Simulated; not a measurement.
# C2H7BFOSb: rotation by 120° about the C3–B4 bond, part 4 of 4

How high is the barrier for the rotation by 120° about the C3–B4 bond? Relax the two ends, then run a nudged elastic band between them. SMILES of the start: FCCB[O][SbH2].

RKS PBE0/def2-SVP. The steps go on from the part before.

## Step 10: The band again, with other settings

crystal.atoms and neb.final_atoms are the typed geometries, not the relaxed ends. With 7 inner images the band has 9 in all. The start path is listed, through a guess of the saddle.

Contents of input.yaml:

```yaml
crystal:
  periodic: [false, false, false]
  atoms:
    - { symbol: F, position_ang: [-0.271, -2.6084, -0.8225] }
    - { symbol: C, position_ang: [0.6407, -1.5834, -0.6892] }
    - { symbol: C, position_ang: [0.4004, -0.8135, 0.6014] }
    - { symbol: B, position_ang: [-0.8891, -0.0313, 0.622] }
    - { symbol: O, position_ang: [-1.2588, 0.9551, -0.4113] }
    - { symbol: Sb, position_ang: [-0.6722, 2.7396, 0.4151] }
    - { symbol: H, position_ang: [0.6317, -0.8881, -1.5547] }
    - { symbol: H, position_ang: [1.6829, -2.046, -0.6783] }
    - { symbol: H, position_ang: [1.2556, -0.059, 0.7869] }
    - { symbol: H, position_ang: [0.4636, -1.5227, 1.4932] }
    - { symbol: H, position_ang: [-1.7875, -0.3101, 1.46] }
    - { symbol: H, position_ang: [0.9938, 2.5072, -0.1488] }
    - { symbol: H, position_ang: [-1.1697, 3.6258, -1.059] }
basis:
  gaussian: { orbitals: def2-SVP }
hamiltonian:
  xc: pbe0
neb:
  order_check: false
  images: 7
  f_tol: 0.05
  max_iterations: 28
  final_atoms:
    - { symbol: F, position_ang: [-0.271, -2.6084, -0.8225] }
    - { symbol: C, position_ang: [0.6407, -1.5834, -0.6892] }
    - { symbol: C, position_ang: [0.4004, -0.8135, 0.6014] }
    - { symbol: B, position_ang: [-0.8891, -0.0313, 0.622] }
    - { symbol: O, position_ang: [-1.27171, 0.8777, 1.71959] }
    - { symbol: Sb, position_ang: [-2.47315, -0.2948, 2.89996] }
    - { symbol: H, position_ang: [0.6317, -0.8881, -1.5547] }
    - { symbol: H, position_ang: [1.6829, -2.046, -0.6783] }
    - { symbol: H, position_ang: [1.2556, -0.059, 0.7869] }
    - { symbol: H, position_ang: [0.4636, -1.5227, 1.4932] }
    - { symbol: H, position_ang: [-1.63376, -0.00782, -0.39389] }
    - { symbol: H, position_ang: [-1.06474, -0.98847, 3.72626] }
    - { symbol: H, position_ang: [-2.66083, 1.03205, 4.08742] }
  initial_path:
    images:
      - { positions_ang: [[-0.271, -2.6084, -0.8225], [0.6407, -1.5834, -0.6892], [0.4004, -0.8135, 0.6014], [-0.8891, -0.0313, 0.622], [-1.2588, 0.9551, -0.4113], [-0.6722, 2.7396, 0.4151], [0.6317, -0.8881, -1.5547], [1.6829, -2.046, -0.6783], [1.2556, -0.059, 0.7869], [0.4636, -1.5227, 1.4932], [-1.7875, -0.3101, 1.46], [0.9938, 2.5072, -0.1488], [-1.1697, 3.6258, -1.059]] }
      - { positions_ang: [[-0.25616578, -2.68185457, -0.56852112], [0.62512829, -1.68515167, -0.63512378], [0.4291713, -0.76717815, 0.50175776], [-0.87359689, -0.01069852, 0.49087313], [-1.2061572, 1.04245198, -0.47076], [-0.73486779, 2.7408199, 0.51323951], [0.55126673, -1.14005422, -1.55253287], [1.67436977, -2.13033386, -0.62322231], [1.26513497, -0.02199124, 0.52498329], [0.55860498, -1.32211388, 1.4428787], [-1.80663574, -0.36311639, 1.22636956], [0.95710687, 2.57463949, 0.06077985], [-1.1629595, 3.72978112, -0.89592172]] }
      - { positions_ang: [[-0.24133156, -2.75530914, -0.31454225], [0.60955657, -1.78690333, -0.58104756], [0.4579426, -0.7208563, 0.40211552], [-0.85809378, 0.00990296, 0.35974627], [-1.1535144, 1.12980396, -0.53021999], [-0.79753558, 2.74203979, 0.61137902], [0.47083345, -1.39200844, -1.55036574], [1.66583953, -2.21466772, -0.56814461], [1.27466994, 0.01501753, 0.26306657], [0.65360995, -1.12152775, 1.3925574], [-1.82577148, -0.41613279, 0.99273912], [0.92041374, 2.64207898, 0.2703597], [-1.15621899, 3.83376225, -0.73284345]] }
      - { positions_ang: [[-0.22649734, -2.82876371, -0.06056337], [0.59398486, -1.888655, -0.52697135], [0.4867139, -0.67453445, 0.30247329], [-0.84259067, 0.03050444, 0.2286194], [-1.1008716, 1.21715595, -0.58967999], [-0.86020337, 2.74325969, 0.70951853], [0.39040018, -1.64396266, -1.54819861], [1.6573093, -2.29900158, -0.51306692], [1.28420491, 0.05202629, 0.00114986], [0.74861493, -0.92094163, 1.3422361], [-1.84490722, -0.46914918, 0.75910868], [0.88372062, 2.70951847, 0.47993955], [-1.14947849, 3.93774337, -0.56976517]] }
      - { positions_ang: [[-0.21166312, -2.90221828, 0.1934155], [0.57841314, -1.99040666, -0.47289513], [0.5154852, -0.6282126, 0.20283105], [-0.82708755, 0.05110592, 0.09749253], [-1.04822881, 1.30450793, -0.64913998], [-0.92287116, 2.74447958, 0.80765804], [0.3099669, -1.89591687, -1.54603148], [1.64877906, -2.38333544, -0.45798922], [1.29373988, 0.08903505, -0.26076685], [0.8436199, -0.7203555, 1.2919148], [-1.86404296, -0.52216557, 0.52547824], [0.84702749, 2.77695796, 0.6895194], [-1.14273799, 4.0417245, -0.4066869]] }
      - { positions_ang: [[-0.22649734, -2.82876371, -0.06056337], [0.59398486, -1.888655, -0.52697135], [0.4867139, -0.67453445, 0.30247329], [-0.84259067, 0.03050444, 0.2286194], [-1.1040991, 1.19780595, -0.05695749], [-1.31044087, 1.98465969, 1.33073353], [0.39040018, -1.64396266, -1.54819861], [1.6573093, -2.29900158, -0.51306692], [1.28420491, 0.05202629, 0.00114986], [0.74861493, -0.92094163, 1.3422361], [-1.80647222, -0.39357918, 0.29563618], [0.36908562, 1.83560097, 1.44870455], [-1.52226099, 3.28930587, 0.71683983]] }
      - { positions_ang: [[-0.24133156, -2.75530914, -0.31454225], [0.60955657, -1.78690333, -0.58104756], [0.4579426, -0.7208563, 0.40211552], [-0.85809378, 0.00990296, 0.35974627], [-1.1599694, 1.09110396, 0.53522501], [-1.69801058, 1.22483979, 1.85380902], [0.47083345, -1.39200844, -1.55036574], [1.66583953, -2.21466772, -0.56814461], [1.27466994, 0.01501753, 0.26306657], [0.65360995, -1.12152775, 1.3925574], [-1.74890148, -0.26499279, 0.06579412], [-0.10885626, 0.89424398, 2.2078897], [-1.90178399, 2.53688725, 1.84036655]] }
      - { positions_ang: [[-0.25616578, -2.68185457, -0.56852112], [0.62512829, -1.68515167, -0.63512378], [0.4291713, -0.76717815, 0.50175776], [-0.87359689, -0.01069852, 0.49087313], [-1.2158397, 0.98440198, 1.1274075], [-2.08558029, 0.4650199, 2.37688451], [0.55126673, -1.14005422, -1.55253287], [1.67436977, -2.13033386, -0.62322231], [1.26513497, -0.02199124, 0.52498329], [0.55860498, -1.32211388, 1.4428787], [-1.69133074, -0.13640639, -0.16404794], [-0.58679813, -0.04711301, 2.96707485], [-2.281307, 1.78446862, 2.96389328]] }
      - { positions_ang: [[-0.271, -2.6084, -0.8225], [0.6407, -1.5834, -0.6892], [0.4004, -0.8135, 0.6014], [-0.8891, -0.0313, 0.622], [-1.27171, 0.8777, 1.71959], [-2.47315, -0.2948, 2.89996], [0.6317, -0.8881, -1.5547], [1.6829, -2.046, -0.6783], [1.2556, -0.059, 0.7869], [0.4636, -1.5227, 1.4932], [-1.63376, -0.00782, -0.39389], [-1.06474, -0.98847, 3.72626], [-2.66083, 1.03205, 4.08742]] }
```

The run is started by

```sh
> dft run input.yaml --threads 2 --pin off --max-ram 3072MiB --backend cpu --events-out ev --progress --plain --runs-dir out
```

What it wrote:

```text
Warning: RAYON_NUM_THREADS=2 ignored (pool sized by the plan → 2); use --threads N
Engine: dft, aarch64-unknown-linux-gnu
Functional definition: PBE0
  parameter a = 0.25
  parameter kappa = 0.804
  parameter beta = 0.06672455060314922
  exchange = (1 - a)*pbe_x(kappa = kappa, mu = beta*pi^2/3) + a*exact_x
  correlation = pbe_c(beta = beta)
1525 factors; integrals over basis functions are off by at most 4.0e-4 eV
mean field evaluation 1: about -14144.2745 eV, gradient 5.8e1 eV
mean field evaluation 2: about -14109.7531 eV, gradient 1.3e2 eV
mean field evaluation 4: about -14151.3379 eV, gradient 8.9e0 eV
mean field evaluation 8: about -14151.5592 eV, gradient 5.1e-1 eV
mean field evaluation 16: about -14151.5599 eV, gradient 4.6e-5 eV
mean field -14151.55988374 eV, -520.0602334555 hartree, gradient 4.6e-5 eV, S^2 0.000000; 0 other end points of the search recorded, 0 dependent functions left out
[... 4 lines left out ...]
mean field -14151.63973027 eV, -520.0631677614 hartree, gradient 5.7e-5 eV, S^2 0.000000; 0 other end points of the search recorded, 0 dependent functions left out
[... 2 lines left out ...]
WARN: NEB end point (image 0): max|allowed force component| = 3.661e0 eV/Å (the criterion of neb.relax_end_points is 1.000e-2). That is over neb.f_tol: it is no minimum, so the barrier can be far off. Relax it first
WARN: NEB end point (image 8): max|allowed force component| = 3.427e0 eV/Å (the criterion of neb.relax_end_points is 1.000e-2). That is over neb.f_tol: it is no minimum, so the barrier can be far off. Relax it first
[... 1 line left out ...]
mean field -14151.57233733 eV, -520.0606911167 hartree, gradient 3.4e-5 eV, S^2 0.000000; 0 other end points of the search recorded, 0 dependent functions left out
[... 4 lines left out ...]
mean field -14151.47494735 eV, -520.0571121010 hartree, gradient 3.1e-5 eV, S^2 0.000000; 0 other end points of the search recorded, 0 dependent functions left out
[... 3 lines left out ...]
mean field -14151.55927205 eV, -520.0602109764 hartree, gradient 3.4e-5 eV, S^2 0.000000; 0 other end points of the search recorded, 0 dependent functions left out
[... 4 lines left out ...]
mean field -14151.54250288 eV, -520.0595947208 hartree, gradient 4.3e-5 eV, S^2 0.000000; 0 other end points of the search recorded, 0 dependent functions left out
[... 3 lines left out ...]
mean field -14145.79700316 eV, -519.8484515006 hartree, gradient 2.0e-5 eV, S^2 0.000000; 0 other end points of the search recorded, 0 dependent functions left out
[... 4 lines left out ...]
mean field -14134.82746884 eV, -519.4453285497 hartree, gradient 2.6e-5 eV, S^2 0.000000; 0 other end points of the search recorded, 0 dependent functions left out
[... 3 lines left out ...]
mean field -14145.83903562 eV, -519.8499961649 hartree, gradient 7.6e-5 eV, S^2 0.000000; 0 other end points of the search recorded, 0 dependent functions left out
[... from here on, the SCF cycles and remarks between the steps are left out, and one step in 5 is shown ...]
NEB iter   1: max|band force component| = 4.954e1 eV/Å  barrier→ = 16.7324 eV  barrier← = 16.8123 eV  Δτ_max = 0.2000 Å  (250 SCF iters)
NEB iter   2: max|band force component| = 1.097e1 eV/Å  barrier→ = 3.6797 eV  barrier← = 3.7595 eV  Δτ_max = 0.1997 Å  (238 SCF iters)
NEB iter   5: max|band force component| = 9.162e-1 eV/Å  barrier→ = 0.0000 eV  barrier← = 0.0798 eV  Δτ_max = 0.2000 Å  (212 SCF iters)
NEB iter  10: max|band force component| = 4.881e-1 eV/Å  barrier→ = -0.7321 eV  barrier← = -0.6522 eV  CI = image 5  Δτ_max = 0.1009 Å  (210 SCF iters)
NEB iter  15: max|band force component| = 6.754e-1 eV/Å  barrier→ = -0.8511 eV  barrier← = -0.7713 eV  CI = image 7  Δτ_max = 0.1005 Å  (211 SCF iters)
NEB iter  20: max|band force component| = 4.354e-1 eV/Å  barrier→ = -0.8678 eV  barrier← = -0.7880 eV  CI = image 6  Δτ_max = 0.2000 Å  (209 SCF iters)
NEB iter  25: max|band force component| = 2.298e-1 eV/Å  barrier→ = -0.7892 eV  barrier← = -0.7093 eV  CI = image 6  Δτ_max = 0.0999 Å  (211 SCF iters)
NEB iter  28: max|band force component| = 9.704e-2 eV/Å  barrier→ = -0.7951 eV  barrier← = -0.7152 eV  CI = image 6  Δτ_max = 0.0919 Å  (209 SCF iters)
[...]
this run last wrote the band of iteration 28 to <dir>
Error: NEB band did not converge after 28 iterations: max|band force component| = 9.70e-2 eV/Å (threshold 5.0e-2); raise `neb.max_iterations` in a new run, which can start from the last band evaluated (`neb.initial_path`, with `crystal.atoms` and `neb.final_atoms` set to its first and last images), add images, or start from endpoints closer to local minima. Where this run's directory can be resumed (`checkpoint.write`), a resume goes on for up to `neb.max_iterations` more; to start a new run from the last band, take its images' positions from the `neb_iteration` event of iteration 28 (`data.images[].positions_ang`), in the event stream of the run that computed that iteration (not this run's, if it was resumed behind it). With `checkpoint.write`, `steps/00-neb/state/checkpoint.json` in the run directory holds the last saved band, under `neb.evaluated.images[].positions_ang` (a band under a hybrid functional on support functions is neither saved nor resumed: `neb.initial_path` says where its path is): check the last entry of `neb.iterations` there, which is earlier than 28 if that iteration was not saved or its write failed. If the band's step has no `state` directory and holds `state.next`, a write was cut short, and the file is under `state.next` instead (behind a loss of power it can be under `state.prev`)
this run wrote the band of iteration 28 to <dir> as well, whether or not its events were kept: a new run's `neb.initial_path` can list its `images[].positions_ang`
a run's events are kept only if it was started with --events-out <file>, and are in that file
```

Wall time 27 min (2 threads of Arm Neoverse N1, shared host); peak memory 0.42 GiB.

## Step 11: Images and barrier

The run ended unconverged after 28 band iterations. The table shows its last band, which is no minimum-energy path. The 7 inner images lie between the fixed ends 0 and 8. Energy is taken from image 0, and the path length is the program's own coordinate along the band.

```tsv
image	path (Å)	energy (eV)	dihedral C2–C3–B4–O5 (°)	band force (eV/Å)
0	0.000	0.0000	-55	-
1	1.938	-1.0087	-44	0.009
2	3.877	-1.0670	-80	0.055
3	5.815	-1.0655	-126	0.011
4	7.753	-1.0880	-167	0.058
5	9.691	-1.1315	144	0.035
6*	11.629	-0.7951	136	0.096
7	13.629	-1.0065	165	0.097
8	15.644	-0.0798	-175	-
```

The star marks the climbing image.

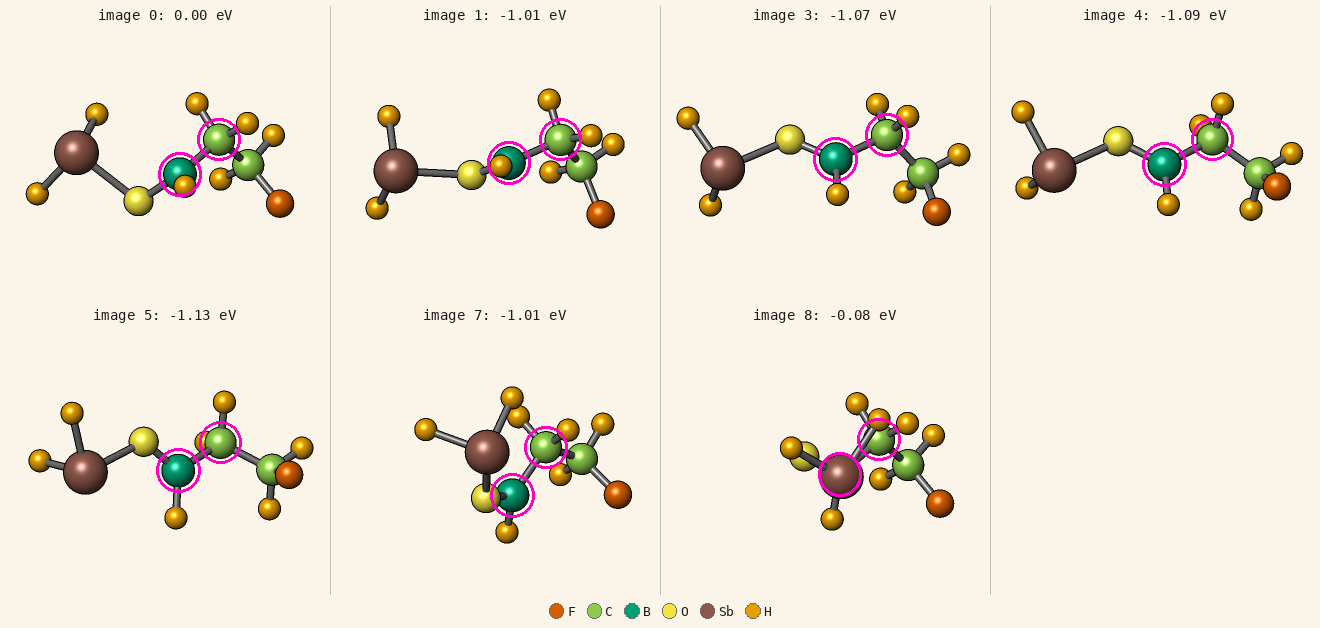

The images of the last band, seen from a chosen angle. Ringed: C3, B4. Sticks join atoms closer than a bonding distance in each image.

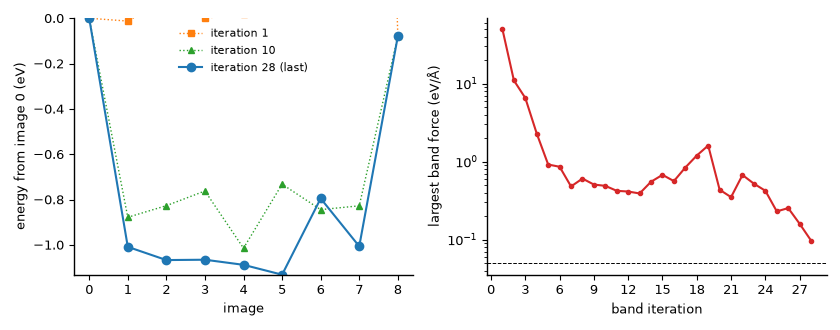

Left: energy of each image for early iterations and the last one (lines only join the points; early values far above the last band run off the scale). Right: the largest band force by iteration, with the threshold dashed.

## Step 12: What came out

What follows sums up all 4 parts.

| quantity | value |
| --- | --- |
| end A | 19 moves, 1.122 eV lower |
| end B | 18 moves, 1.057 eV lower |
| first band: band | not converged after 29 iterations |
| first band: highest image of the last band | 0.58 eV above image 0 (no barrier of the system) |
| second band | top 0.091 eV above image 0, 32 iterations, 2 inner images, none climbing |
| time, first and second band | 27 min and 9 min |
| third band | not converged, 28 iterations, 7 inner images |
| time, first and third band | 27 min and 27 min |

**Reading.** In the first band: the band did not converge, so no barrier can be quoted. Its largest force still stood at 1.18 eV/Å, against a threshold of 0.05. As for the second band: so few images can miss the top or cut a corner of the path. As for the third band: its ends are the typed geometries, not minima, so its barrier counts from a strained start.
